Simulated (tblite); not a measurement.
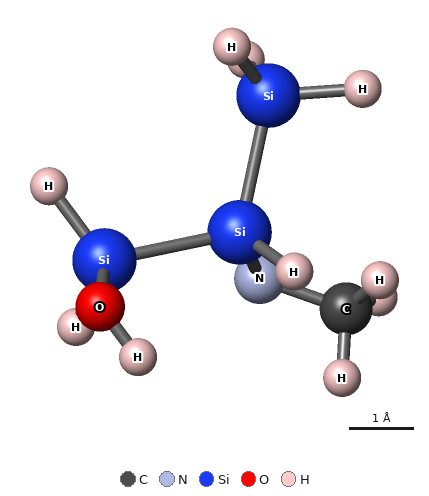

*The starting structure (ball-and-stick view, seen at a tilt).*

## Run report: CH₁₁NOSi₃, geometry relaxation (part 1 of 4)

The run: geometry relaxation of CH₁₁NOSi₃. Method and program: GFN2-xTB geometry optimisation, gas phase (tblite 0.8.0).

It belongs to a series of runs on one base structure; here: H on Si replaced by OH.

The input
```
{"job": {"kind": "relax", "xc": "GFN2-xTB", "basis": "xTB"}, "charge": 0, "multiplicity": 1}
C     -0.341600    -2.390100    -0.298400
N     -0.282800    -1.108700    -0.965200
Si    -0.003100     0.163500     0.280600
Si     2.167800     0.503400     0.505500
Si    -1.116800     1.958100    -0.423900
O     -2.121100     2.491700     0.857200
H      0.069100    -2.264100     0.722500
H     -1.431000    -2.599400    -0.143000
H      0.163000    -3.202200    -0.867100
H      0.382200    -1.061900    -1.736300
H     -0.535300    -0.268400     1.589000
H      2.669300    -0.614400     1.361100
H      2.847500     0.385900    -0.770900
H      2.516000     1.752400     1.167600
H     -0.243100     3.014700    -0.947700
H     -2.050500     1.520600    -1.482200
H     -2.696700     1.731000     1.141300
```

The first line tells a small driver script what to run in tblite; the rest is the geometry in Å.

Launch command:
```bash
OMP_NUM_THREADS=1 python <driver script> task.json out
```

The program's output
```
step      E/eV     max force
  0    -542.34255    2.019
  1    -542.57049    0.981
  2    -542.66768    0.705
  3    -542.71718    0.696
  4    -542.84077    0.791
  5    -542.90783    0.804
  6    -542.99569    0.658
  7    -543.03793    0.470
  8    -543.07566    0.430
  9    -543.09873    0.390
 10    -543.11499    0.342
 11    -543.12692    0.221
 12    -543.13643    0.223
 13    -543.14431    0.205
 14    -543.15139    0.196
 15    -543.15690    0.160
 16    -543.16080    0.135
 17    -543.16353    0.142
 18    -543.16547    0.133
 19    -543.16715    0.113
 20    -543.16901    0.100
 21    -543.17124    0.119
 22    -543.17374    0.126
 23    -543.17621    0.133
 24    -543.17879    0.143
 25    -543.18224    0.195
 26    -543.18686    0.248
 27    -543.19177    0.239
 28    -543.19552    0.227
 29    -543.19827    0.230
 30    -543.20140    0.304
 31    -543.20588    0.279
 32    -543.21990    0.406
 33    -543.22187    0.485
 34    -543.22863    0.173
 35    -543.23104    0.138
 36    -543.23508    0.127
 37    -543.23809    0.158
 38    -543.24126    0.206
 39    -543.24389    0.195
 40    -543.24594    0.183
 41    -543.24947    0.148
 42    -543.25082    0.123
 43    -543.25268    0.075
 44    -543.25356    0.084
 45    -543.25445    0.111
 46    -543.25552    0.136
 47    -543.25703    0.105
 48    -543.25866    0.103
 49    -543.26009    0.094
 50    -543.26137    0.090
 51    -543.26298    0.104
 52    -543.26541    0.131
 53    -543.26860    0.147
 54    -543.27171    0.209
 55    -543.27489    0.249
 56    -543.27812    0.195
 57    -543.28057    0.118
 58    -543.28220    0.130
 59    -543.28352    0.166
 60    -543.28524    0.139
 61    -543.29047    0.197
 62    -543.29355    0.166
 63    -543.29732    0.143
 64    -543.29850    0.089
 65    -543.29957    0.093
 66    -543.30107    0.098
 67    -543.30342    0.151
 68    -543.30433    0.138
 69    -543.30545    0.084
 70    -543.30670    0.088
 71    -543.30859    0.131
 72    -543.31059    0.165
 73    -543.31195    0.137
 74    -543.31328    0.104
 75    -543.31450    0.078
 76    -543.31613    0.086
 77    -543.31780    0.105
 78    -543.31919    0.100
 79    -543.32030    0.081
 80    -543.32157    0.107
 81    -543.32331    0.111
 82    -543.32542    0.114
 83    -543.32671    0.100
 84    -543.32660    0.097
 85    -543.32745    0.046
 86    -543.32766    0.040
 87    -543.32891    0.053
 88    -543.32971    0.095
 89    -543.33069    0.064
 90    -543.33116    0.047
 91    -543.33160    0.047
 92    -543.33208    0.052
 93    -543.33263    0.055
 94    -543.33312    0.040
 95    -543.33344    0.045
 96    -543.33364    0.037
 97    -543.33383    0.031
 98    -543.33406    0.030
 99    -543.33430    0.035
100    -543.33449    0.026
101    -543.33460    0.022
102    -543.33467    0.020
103    -543.33474    0.020
104    -543.33487    0.033
105    -543.33510    0.046
106    -543.33550    0.062
107    -543.33598    0.061
108    -543.33634    0.049
109    -543.33657    0.043
110    -543.33675    0.039
111    -543.33700    0.049
112    -543.33740    0.062
113    -543.33782    0.052
114    -543.33813    0.034
115    -543.33830    0.031
116    -543.33844    0.032
117    -543.33860    0.048
118    -543.33895    0.036
119    -543.33921    0.052
120    -543.33946    0.034
121    -543.33957    0.020
122    -543.33963    0.015
123    -543.33969    0.018
124    -543.33979    0.025
125    -543.33992    0.026
126    -543.34008    0.027
127    -543.34023    0.025
128    -543.34035    0.023
129    -543.34046    0.025
130    -543.34058    0.025
131    -543.34070    0.028
132    -543.34082    0.037
133    -543.34097    0.048
134    -543.34119    0.055
135    -543.34143    0.048
136    -543.34173    0.038
137    -543.34199    0.037
138    -543.34220    0.037
139    -543.34238    0.035
140    -543.34257    0.039
141    -543.34282    0.035
142    -543.34325    0.051
143    -543.34400    0.086
144    -543.34082    0.267
145    -543.34535    0.081
146    -543.34612    0.075
147    -543.34608    0.178
148    -543.34783    0.039
149    -543.34816    0.042
150    -543.34856    0.076
151    -543.34888    0.054
152    -543.34945    0.027
153    -543.34967    0.065
154    -543.34980    0.039
155    -543.34989    0.039
156    -543.35005    0.035
157    -543.35032    0.034
158    -543.35053    0.035
159    -543.35090    0.039
160    -543.35119    0.033
161    -543.35140    0.027
162    -543.35152    0.025
163    -543.35160    0.021
164    -543.35166    0.019
165    -543.35171    0.017
166    -543.35176    0.022
167    -543.35188    0.034
168    -543.35203    0.043
169    -543.35222    0.039
170    -543.35240    0.029
171    -543.35260    0.036
172    -543.35284    0.038
173    -543.35317    0.053
174    -543.35354    0.059
175    -543.35387    0.045
176    -543.35411    0.041
177    -543.35426    0.057
178    -543.35454    0.061
179    -543.35482    0.065
180    -543.35534    0.058
181    -543.35560    0.042
182    -543.35590    0.042
183    -543.35613    0.041
184    -543.35635    0.050
185    -543.35655    0.051
186    -543.35678    0.039
187    -543.35704    0.030
188    -543.35726    0.040
189    -543.35744    0.045
190    -543.35766    0.037
191    -543.35785    0.025
192    -543.35795    0.049
193    -543.35803    0.030
194    -543.35809    0.033
195    -543.35813    0.014
196    -543.35815    0.013
197    -543.35817    0.008
```

Trajectory as extended XYZ (Å, eV, eV/Å), 47 of the 198 frames kept, from step=0 to step=197
```
17
Properties=species:S:1:pos:R:3:forces:R:3 step=0 energy=-542.34255
C    -0.3416   -2.3901   -0.2984   -0.5010  -0.4630   0.2840
N    -0.2828   -1.1087   -0.9652    0.4010   1.1440   0.8220
Si   -0.0031    0.1635    0.2806   -1.0300  -0.7670  -0.8850
Si    2.1678    0.5034    0.5055    1.5870  -0.4580   0.8500
Si   -1.1168    1.9581   -0.4239   -1.7870   0.8650   0.3660
O    -2.1211    2.4917    0.8572    0.1950  -1.6650  -0.9290
H     0.0691   -2.2641    0.7225    0.1210  -0.8300  -0.5490
H    -1.4310   -2.5994   -0.1430    0.7830  -0.2910  -0.2940
H     0.1630   -3.2022   -0.8671   -0.4650   0.5210   0.5570
H     0.3822   -1.0619   -1.7363   -0.2940  -0.2050   0.2900
H    -0.5353   -0.2684    1.5890   -0.1490  -0.2350  -0.0140
H     2.6693   -0.6144    1.3611    0.1820   0.3530  -0.2240
H     2.8475    0.3859   -0.7709    0.2800   0.0740  -0.2020
H     2.5160    1.7524    1.1676    0.1200   0.0810  -0.0290
H    -0.2431    3.0147   -0.9477   -0.2950   0.1080   0.2680
H    -2.0505    1.5206   -1.4822    0.0380   0.3430  -0.0390
H    -2.6967    1.7310    1.1413    0.8140   1.4250  -0.2720
17
Properties=species:S:1:pos:R:3:forces:R:3 step=4 energy=-542.84077
C    -0.3597   -2.3820   -0.2882   -0.0480  -0.4510   0.2770
N    -0.2588   -1.0889   -0.8942   -0.1300   0.2860   0.0570
Si   -0.0287    0.2000    0.2461    0.5090  -0.1110   0.4130
Si    2.2435    0.4737    0.5495   -0.2310   0.1820  -0.1790
Si   -1.2019    1.9784   -0.4679    0.0810  -0.2380  -0.0360
O    -2.0947    2.4610    0.7962   -0.1930   0.3560   0.1150
H     0.0954   -2.3810    0.6936    0.0600  -0.1560   0.3770
H    -1.4040   -2.6515   -0.1748   -0.2990  -0.0630   0.0480
H     0.1230   -3.1668   -0.8350    0.2530  -0.3380  -0.5680
H     0.3399   -1.0821   -1.7023   -0.0290  -0.0100  -0.1030
H    -0.5564   -0.3031    1.5660   -0.0250   0.0310  -0.3330
H     2.7346   -0.6164    1.3724    0.3660  -0.1090   0.1320
H     2.8894    0.3970   -0.7774    0.1190   0.0310   0.2350
H     2.5443    1.7663    1.1683    0.1790  -0.0880  -0.0190
H    -0.3077    3.0307   -0.8947   -0.0760   0.4220   0.0560
H    -2.0814    1.5719   -1.5272   -0.4850   0.1200  -0.6130
H    -2.6836    1.8048    1.1599   -0.0510   0.1360   0.1410
17
Properties=species:S:1:pos:R:3:forces:R:3 step=9 energy=-543.09873
C    -0.3600   -2.4556   -0.2620    0.0470   0.0200  -0.1470
N    -0.2508   -1.1083   -0.8007    0.0750  -0.2840   0.0060
Si    0.0293    0.2263    0.2737   -0.2030  -0.0150  -0.3050
Si    2.2991    0.4674    0.5802    0.0190  -0.0110   0.0740
Si   -1.2651    1.9529   -0.5400    0.0720   0.0610  -0.0750
O    -2.1128    2.5111    0.7415   -0.0890   0.0230  -0.1180
H     0.1084   -2.5345    0.7259   -0.1600  -0.0360  -0.1520
H    -1.4232   -2.7120   -0.1829    0.1630  -0.0510   0.0930
H     0.1220   -3.1776   -0.9198   -0.0460  -0.0230   0.0210
H     0.2657   -1.0972   -1.6674   -0.1340   0.0010   0.0150
H    -0.5895   -0.3296    1.4894   -0.0820   0.0360   0.2450
H     2.8799   -0.6130    1.3943    0.0900   0.1250  -0.0390
H     2.9644    0.4135   -0.7280    0.1000  -0.0240   0.0160
H     2.6234    1.7609    1.1699    0.1470   0.0470   0.0990
H    -0.4205    3.1242   -0.8236   -0.2080  -0.0820  -0.0590
H    -2.1919    1.6705   -1.6739    0.2310   0.1400   0.2820
H    -2.6855    1.9129    1.2135   -0.0240   0.0730   0.0430
17
Properties=species:S:1:pos:R:3:forces:R:3 step=13 energy=-543.14431
C    -0.3539   -2.4885   -0.2742   -0.0540  -0.0240   0.0140
N    -0.2403   -1.1440   -0.7842   -0.0270   0.1330  -0.0720
Si    0.0141    0.2163    0.2522    0.0390  -0.0310   0.1960
Si    2.3063    0.4740    0.5932   -0.0480   0.0540  -0.0280
Si   -1.2692    1.9558   -0.5501    0.0210   0.0140   0.1780
O    -2.1376    2.5280    0.7080   -0.0470   0.0390   0.0180
H     0.0891   -2.5752    0.7166    0.1530  -0.0790   0.0120
H    -1.4107   -2.7386   -0.1688   -0.0940  -0.1390  -0.0890
H     0.1204   -3.1966   -0.9472   -0.0100  -0.1200   0.0520
H     0.2265   -1.1035   -1.6718   -0.0440  -0.0790  -0.1840
H    -0.6056   -0.3176    1.5029    0.0400   0.1200  -0.0260
H     2.9330   -0.5890    1.3941    0.0040   0.0690   0.0070
H     2.9996    0.4130   -0.7064    0.0110   0.0060   0.0450
H     2.6707    1.7622    1.1885    0.0320  -0.0370   0.0370
H    -0.4764    3.1449   -0.8251    0.0680   0.0930  -0.1010
H    -2.1846    1.7164   -1.6697   -0.0180  -0.0340  -0.0620
H    -2.6884    1.9543    1.2319   -0.0260   0.0160   0.0030
17
Properties=species:S:1:pos:R:3:forces:R:3 step=17 energy=-543.16353
C    -0.3577   -2.5032   -0.2810    0.0190  -0.0220  -0.0060
N    -0.2392   -1.1504   -0.7920   -0.0070  -0.0880   0.0640
Si    0.0129    0.2066    0.2623    0.0480   0.0150  -0.1130
Si    2.3020    0.4862    0.5950    0.0600  -0.0090   0.0190
Si   -1.2626    1.9643   -0.5308   -0.0180   0.0580  -0.0560
O    -2.1598    2.5451    0.7020    0.0110   0.0350   0.0560
H     0.1026   -2.6001    0.7049    0.0060   0.0120  -0.0540
H    -1.4146   -2.7721   -0.1782    0.0350   0.0120  -0.0480
H     0.1158   -3.2242   -0.9453   -0.0080   0.0160  -0.0120
H     0.1955   -1.1196   -1.7017   -0.1260  -0.0110   0.0640
H    -0.6073   -0.2909    1.5170    0.0060  -0.0070   0.0380
H     2.9512   -0.5631    1.3948   -0.0290   0.0090   0.0370
H     3.0150    0.4139   -0.6909   -0.0150   0.0340  -0.0140
H     2.6958    1.7576    1.2055   -0.0260   0.0140   0.0130
H    -0.4878    3.1629   -0.8476    0.0400  -0.0180   0.0000
H    -2.1720    1.7272   -1.6640    0.0330  -0.0620   0.0140
H    -2.6969    1.9717    1.2400   -0.0300   0.0100  -0.0010
17
Properties=species:S:1:pos:R:3:forces:R:3 step=21 energy=-543.17124
C    -0.3564   -2.5198   -0.2840    0.0040  -0.0180  -0.0090
N    -0.2404   -1.1652   -0.7765    0.0000   0.0740  -0.0050
Si    0.0215    0.2083    0.2508   -0.0600   0.0260   0.0870
Si    2.3136    0.4905    0.6001   -0.0480   0.0060  -0.0090
Si   -1.2665    1.9789   -0.5306    0.0440  -0.0620   0.0600
O    -2.1635    2.5594    0.7074    0.0640  -0.0260  -0.0460
H     0.1130   -2.6178    0.6934   -0.0330  -0.0370   0.0740
H    -1.4122   -2.7896   -0.1936   -0.0200  -0.0320   0.0510
H     0.1145   -3.2351   -0.9537    0.0540  -0.0030  -0.0680
H     0.1461   -1.1307   -1.7040   -0.0770   0.0260  -0.0740
H    -0.6026   -0.2785    1.5208    0.0740   0.0350  -0.0860
H     2.9588   -0.5522    1.4083   -0.0100  -0.0220   0.0340
H     3.0224    0.4246   -0.6872    0.0180   0.0260  -0.0160
H     2.7024    1.7604    1.2168   -0.0290   0.0250   0.0060
H    -0.4857    3.1716   -0.8546    0.0110  -0.0120   0.0130
H    -2.1652    1.7189   -1.6665    0.0020  -0.0290   0.0230
H    -2.7067    1.9883    1.2431    0.0060   0.0240  -0.0340
17
Properties=species:S:1:pos:R:3:forces:R:3 step=26 energy=-543.18686
C    -0.3486   -2.5463   -0.2949   -0.0070   0.0740   0.0210
N    -0.2435   -1.1761   -0.7592    0.0070  -0.0750  -0.0710
Si    0.0309    0.2114    0.2455    0.1550  -0.0880  -0.1090
Si    2.3162    0.5023    0.6049    0.0210   0.0220  -0.0140
Si   -1.2424    1.9815   -0.5136    0.0270  -0.0170  -0.1130
O    -2.1385    2.5766    0.7129    0.0060   0.0060   0.0100
H     0.1101   -2.6539    0.6904   -0.0040   0.0100  -0.0990
H    -1.4037   -2.8332   -0.2021    0.0590  -0.0180  -0.0460
H     0.1360   -3.2415   -0.9861   -0.0220   0.1080   0.1190
H    -0.0024   -1.1294   -1.7375   -0.1110   0.0620   0.1000
H    -0.5605   -0.2439    1.5157   -0.0880  -0.1130   0.2020
H     2.9431   -0.5332    1.4431   -0.0080   0.0230  -0.0610
H     3.0338    0.4606   -0.6829    0.0180  -0.0040   0.0880
H     2.6850    1.7739    1.2380   -0.0320  -0.0100  -0.0260
H    -0.4615    3.1676   -0.8664   -0.0320  -0.0370   0.0330
H    -2.1367    1.6719   -1.6407   -0.0200   0.0260   0.0050
H    -2.7242    2.0237    1.2230    0.0300   0.0300  -0.0350
17
Properties=species:S:1:pos:R:3:forces:R:3 step=30 energy=-543.20140
C    -0.3450   -2.5600   -0.3010    0.0000  -0.0510  -0.0520
N    -0.2462   -1.1912   -0.7452   -0.0350   0.0800  -0.1860
Si    0.0616    0.1961    0.2379   -0.2040  -0.0030   0.2250
Si    2.3282    0.5146    0.6115   -0.0200  -0.0080   0.0190
Si   -1.2212    1.9698   -0.5208    0.0010  -0.0510   0.0690
O    -2.1054    2.5919    0.7043    0.0290  -0.0350  -0.0450
H     0.1087   -2.6960    0.6775    0.0720   0.1570   0.0450
H    -1.3885   -2.8818   -0.2185   -0.0720   0.0420  -0.0690
H     0.1562   -3.2250   -0.9998    0.0860  -0.1150  -0.0480
H    -0.1671   -1.1137   -1.7507   -0.0950  -0.0330   0.2330
H    -0.5374   -0.2396    1.5352    0.0430  -0.0230  -0.0470
H     2.9398   -0.5134    1.4615    0.0590  -0.0320  -0.0220
H     3.0597    0.4937   -0.6589    0.1070  -0.0210  -0.0330
H     2.6654    1.7868    1.2501   -0.0130   0.0640   0.0170
H    -0.4558    3.1637   -0.8617    0.0300   0.0000  -0.0460
H    -2.1287    1.6449   -1.6308   -0.0250   0.0300  -0.0330
H    -2.7314    2.0713    1.1996    0.0370  -0.0020  -0.0260
17
Properties=species:S:1:pos:R:3:forces:R:3 step=34 energy=-543.22863
C    -0.3361   -2.5805   -0.3251    0.0590   0.0500  -0.0120
N    -0.2709   -1.2022   -0.7381   -0.0490   0.0680  -0.1510
Si    0.0556    0.1622    0.2707    0.0540   0.0840  -0.0110
Si    2.3331    0.5341    0.6162    0.0260  -0.0570   0.0190
Si   -1.1843    1.9429   -0.5214   -0.0600   0.0360  -0.0250
O    -2.0513    2.6040    0.6906   -0.0740   0.0030   0.0580
H     0.1242   -2.6748    0.6559   -0.0940  -0.0230   0.0250
H    -1.3792   -2.9225   -0.2690    0.1350  -0.0450   0.0150
H     0.2088   -3.2291   -1.0161   -0.0250   0.0040   0.0030
H    -0.4148   -1.0913   -1.7315   -0.0250   0.0240   0.1620
H    -0.5040   -0.2570    1.5826   -0.0270  -0.0580   0.0200
H     2.9428   -0.4998    1.4734    0.0300   0.0860  -0.0610
H     3.1204    0.5285   -0.6307   -0.0340  -0.0050   0.0900
H     2.6232    1.8233    1.2680   -0.0390  -0.1110  -0.0540
H    -0.4288    3.1421   -0.8750    0.0530  -0.0890  -0.0760
H    -2.1166    1.6108   -1.6152    0.0410   0.0390  -0.0120
H    -2.7291    2.1213    1.1545    0.0290  -0.0050   0.0100
```

Time and hardware: the GFN2-xTB geometry optimisation behind this (17 atoms in its input) took 2.7 s of wall time on one thread of Arm Neoverse N1, with a peak memory of 0.18 GiB. The host was shared with other jobs.
